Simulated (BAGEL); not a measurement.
**GeSiH5Cl (SMILES [SiH3][GeH2][Cl]): HF/6-31G(d) (density fitting with qzvpp-jkfit, spherical functions)**

What is the vertical singlet–triplet gap of GeSiH5Cl at HF/6-31G* (density fitting with qzvpp-jkfit, spherical functions)? 

Program for the calculation: BAGEL 1.2.2.

**1. The structure to begin with**

GeSiH5Cl has 8 atoms, charge 0, and is taken as a singlet. As SMILES, `[SiH3][GeH2][Cl]`. The shape is that of a PBE0-D4/def2-TZVP optimisation.

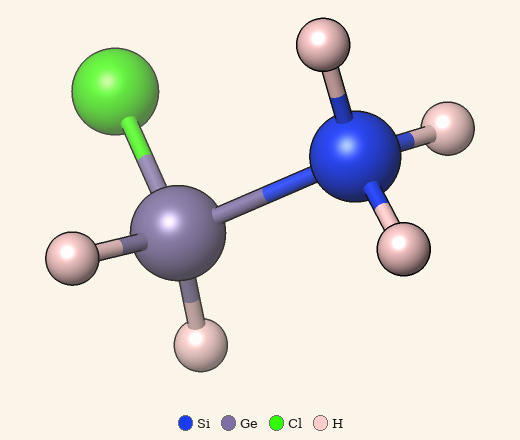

Viewed from a chosen angle; silicon blue, germanium purple, chlorine green, hydrogen pink.

**2. A single-point energy at HF/6-31G(d) (density fitting with qzvpp-jkfit, spherical functions)**

File input.json:

```json
{ "bagel": [

{
  "title": "molecule",
  "basis": "6-31gs.json",
  "df_basis": "qzvpp-jkfit",
  "angstrom": true,
  "geometry": [
    { "atom": "Si", "xyz": [      -0.863600,       0.827300,      -0.302500 ] },
    { "atom": "Ge", "xyz": [       0.738300,      -0.882000,       0.118400 ] },
    { "atom": "Cl", "xyz": [       1.963100,      -0.183700,       1.766200 ] },
    { "atom": "H", "xyz": [      -1.744900,       0.416200,      -1.427300 ] },
    { "atom": "H", "xyz": [      -0.149800,       2.078700,      -0.658900 ] },
    { "atom": "H", "xyz": [      -1.678500,       1.035600,       0.920200 ] },
    { "atom": "H", "xyz": [       1.703100,      -1.135200,      -1.051200 ] },
    { "atom": "H", "xyz": [       0.124600,      -2.213900,       0.579200 ] }
  ]
},

{
  "title": "hf"
},

{
  "title": "print",
  "file": "orbitals.molden",
  "orbitals": true
}

]}
```

The basis set 6-31G* is read from a file made from the Basis Set Exchange's data (not shown).

The run is started by

```console
$ BAGEL_NUM_THREADS=1 BAGEL input.json > input.out
```

The log of the run:

```text
* using 1 threads per process

  ===============================================================
  ===============================================================

  *** Geometry ***

  { "atom" : "Si", "xyz" : [     -1.631967,      1.563370,     -0.571642 ] },
  { "atom" : "Ge", "xyz" : [      1.395185,     -1.666738,      0.223744 ] },
  { "atom" : "Cl", "xyz" : [      3.709721,     -0.347143,      3.337634 ] },
  { "atom" : "H", "xyz" : [     -3.297383,      0.786504,     -2.697206 ] },
  { "atom" : "H", "xyz" : [     -0.283081,      3.928174,     -1.245141 ] },
  { "atom" : "H", "xyz" : [     -3.171905,      1.957000,      1.738926 ] },
  { "atom" : "H", "xyz" : [      3.218393,     -2.145217,     -1.986480 ] },
  { "atom" : "H", "xyz" : [      0.235460,     -4.183665,      1.094529 ] },

  Number of auxiliary basis functions:      612

  Since a DF basis is specified, we compute 2- and 3-index integrals:
    o Being stored without compression. Storage requirement is 0.030 GB

  Number of basis functions:       78
  Number of electrons      :       68

    * METHOD: MOLECULE                             0.71

  *** RHF ***

  === Nuclear Repulsion ===
   338.3656431849

      * DIIS with orbital gradients will be used.

  === RHF iteration (6-31gs.json) ===
      0      -2826.35406790          0.00763042           0.19
      1      -2826.40935434          0.00295315           0.18
      2      -2826.41589161          0.00109164           0.18
      3      -2826.41674844          0.00028767           0.18
      4      -2826.41678820          0.00004610           0.18
      5      -2826.41679086          0.00000750           0.18
      6      -2826.41679096          0.00000229           0.18
      7      -2826.41679097          0.00000062           0.18
      8      -2826.41679097          0.00000017           0.18
      9      -2826.41679097          0.00000004           0.18
     10      -2826.41679097          0.00000002           0.18
     11      -2826.41679097          0.00000001           0.18
    * SCF iteration converged.

    * Permanent dipole moment:
           (    0.699750,     0.179950,     0.796255) a.u.

    * METHOD: HF                                   2.60

    * METHOD: PRINT                                0.02

  ===============================================================
```

It took 3.6 s on 1 thread of Arm Neoverse N1, shared host; peak memory 0.15 GiB.

**3. The triplet, same level**

File hf.json:

```json
{ "bagel": [

{
  "title": "molecule",
  "basis": "6-31gs.json",
  "df_basis": "qzvpp-jkfit",
  "angstrom": true,
  "geometry": [
    { "atom": "Si", "xyz": [      -0.863600,       0.827300,      -0.302500 ] },
    { "atom": "Ge", "xyz": [       0.738300,      -0.882000,       0.118400 ] },
    { "atom": "Cl", "xyz": [       1.963100,      -0.183700,       1.766200 ] },
    { "atom": "H", "xyz": [      -1.744900,       0.416200,      -1.427300 ] },
    { "atom": "H", "xyz": [      -0.149800,       2.078700,      -0.658900 ] },
    { "atom": "H", "xyz": [      -1.678500,       1.035600,       0.920200 ] },
    { "atom": "H", "xyz": [       1.703100,      -1.135200,      -1.051200 ] },
    { "atom": "H", "xyz": [       0.124600,      -2.213900,       0.579200 ] }
  ]
},

{
  "title": "uhf",
  "nopen": 2
},

{
  "title": "print",
  "file": "orbitals.molden",
  "orbitals": true
}

]}
```

The basis set 6-31G* is read from a file made from the Basis Set Exchange's data (not shown).

The run is started by

```console
$ BAGEL_NUM_THREADS=1 BAGEL hf.json > hf.out
```

The log of the run:

```text
* using 1 threads per process

  ===============================================================
  ===============================================================

  *** Geometry ***

  { "atom" : "Si", "xyz" : [     -1.631967,      1.563370,     -0.571642 ] },
  { "atom" : "Ge", "xyz" : [      1.395185,     -1.666738,      0.223744 ] },
  { "atom" : "Cl", "xyz" : [      3.709721,     -0.347143,      3.337634 ] },
  { "atom" : "H", "xyz" : [     -3.297383,      0.786504,     -2.697206 ] },
  { "atom" : "H", "xyz" : [     -0.283081,      3.928174,     -1.245141 ] },
  { "atom" : "H", "xyz" : [     -3.171905,      1.957000,      1.738926 ] },
  { "atom" : "H", "xyz" : [      3.218393,     -2.145217,     -1.986480 ] },
  { "atom" : "H", "xyz" : [      0.235460,     -4.183665,      1.094529 ] },

  Number of auxiliary basis functions:      612

  Since a DF basis is specified, we compute 2- and 3-index integrals:
    o Being stored without compression. Storage requirement is 0.030 GB

  Number of basis functions:       78
  Number of electrons      :       68

    * METHOD: MOLECULE                             0.71

  *** Open-shell HF ***

  === Nuclear Repulsion ===
   338.3656431849

      * DIIS with orbital gradients will be used.

  === UHF iteration (6-31gs.json) ===
      0      -2826.08337061          0.01599059           0.37
      1      -2826.16079291          0.00840275           0.36
      2      -2826.17728550          0.00400573           0.36
      3      -2826.18232446          0.00123081           0.36
      4      -2826.18361714          0.00066391           0.36
      5      -2826.18412932          0.00034804           0.36
      6      -2826.18461781          0.00016152           0.36
      7      -2826.18475899          0.00010746           0.36
      8      -2826.18485327          0.00007282           0.36
      9      -2826.18488545          0.00005375           0.36
     10      -2826.18490859          0.00003396           0.36
     11      -2826.18491500          0.00002226           0.36
     12      -2826.18491829          0.00001197           0.36
     13      -2826.18491896          0.00000790           0.36
     14      -2826.18491932          0.00000534           0.36
     15      -2826.18491949          0.00000383           0.36
     16      -2826.18491961          0.00000214           0.36
     17      -2826.18491963          0.00000145           0.36
     18      -2826.18491964          0.00000098           0.36
     19      -2826.18491965          0.00000063           0.36
     20      -2826.18491965          0.00000050           0.36
     21      -2826.18491965          0.00000035           0.36
     22      -2826.18491965          0.00000025           0.36
     23      -2826.18491965          0.00000013           0.36
     24      -2826.18491965          0.00000007           0.36
     25      -2826.18491965          0.00000005           0.36
     26      -2826.18491965          0.00000003           0.36
     27      -2826.18491965          0.00000002           0.36
     28      -2826.18491965          0.00000001           0.36
     29      -2826.18491965          0.00000001           0.37
    * SCF iteration converged.

    * S^2 (UHF) is 2.0133

    * Permanent dipole moment:
           (    1.049994,    -0.480679,     0.698593) a.u.

    * METHOD: UHF                                 11.31

    * METHOD: PRINT                                0.03

  ===============================================================
```

Wall time 12 s (1 thread of Arm Neoverse N1, shared host); peak memory 0.15 GiB.

**4. Outcome**

At HF/6-31G* (density fitting with qzvpp-jkfit, spherical functions):

| quantity | value |
| --- | --- |
| singlet: total energy | -2826.41679 Eh |
| singlet: dipole moment | 2.73 D |
| singlet: HOMO energy | -10.88 eV |
| singlet: LUMO energy | 2.50 eV |
| singlet: HOMO–LUMO gap | 13.38 eV |
| triplet: total energy | -2826.18492 Eh |
| triplet: dipole moment | 3.43 D |
| triplet: ⟨S²⟩ | 2.013 |
| vertical energy of the triplet above the singlet | 6.310 eV |

In words: At this shape the triplet lies 6.31 eV (146 kcal/mol) above the singlet.
